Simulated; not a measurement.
```xyz
7

O     0.1415   -1.8471    1.3430
C     0.0999   -0.9029    0.6165
N    -0.3001    0.4121    0.7360
Si    0.2354    0.1810   -0.8755
F    -0.8485    0.2434   -2.0329
H    -0.6680    0.9064    1.5409
H     1.4010    0.9390   -1.3737
```

Geometry: PBE0-D4/def2-TZVP.

All numbers below come from an electronic-structure code, RKS PBE0-D4/def2-TZVPP.

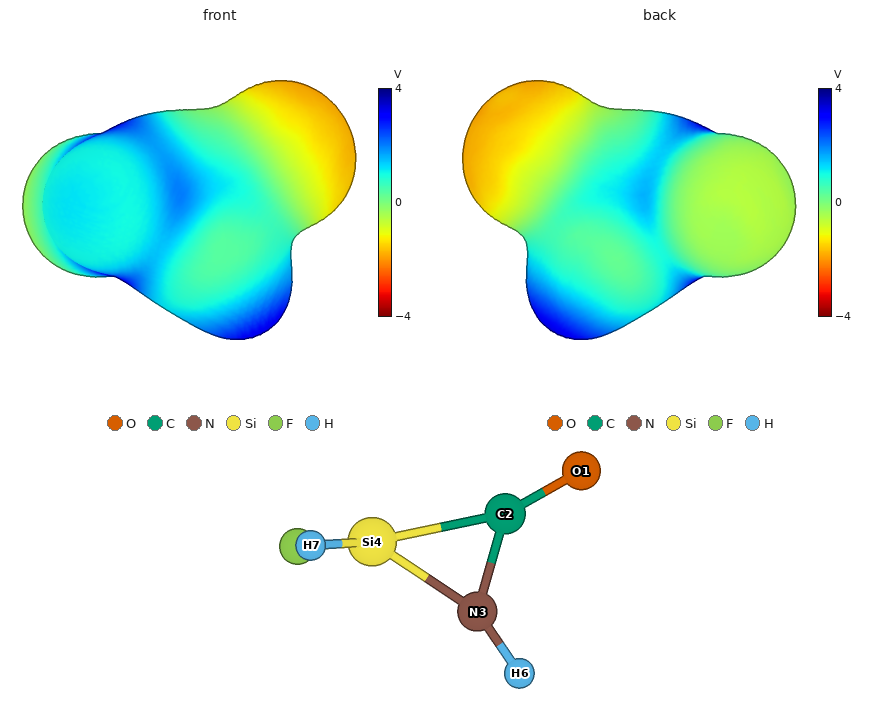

CH2FNOSi. The molecular electrostatic potential painted on the density surface at 0.004 e/bohr³, seen from the front and from behind; the colour scale runs from red (negative) to blue (positive). The bare structure is drawn below in the same view.

### Which sites attract a positive test charge, and which a negative one?

A positive charge is drawn to the negative regions and a negative charge to the positive ones. The most negative region (about −1.9 V, or −44 kcal/mol for a unit charge) lies over O1, the most positive (about +3.3 V, or +76 kcal/mol for a unit charge) over Si4 and H6. O1 is a likely acceptor of a hydrogen bond.

Timing: the PBE0-D4/def2-TZVPP single point behind this (7 atoms in its input) took 2.2 s of wall time on 2 threads of Arm Neoverse V2. Command: `dft run in.yaml --threads 2 --pin off --events-out ev --progress --plain --max-ram 4352MiB`. The host was shared, and the program was a development build.
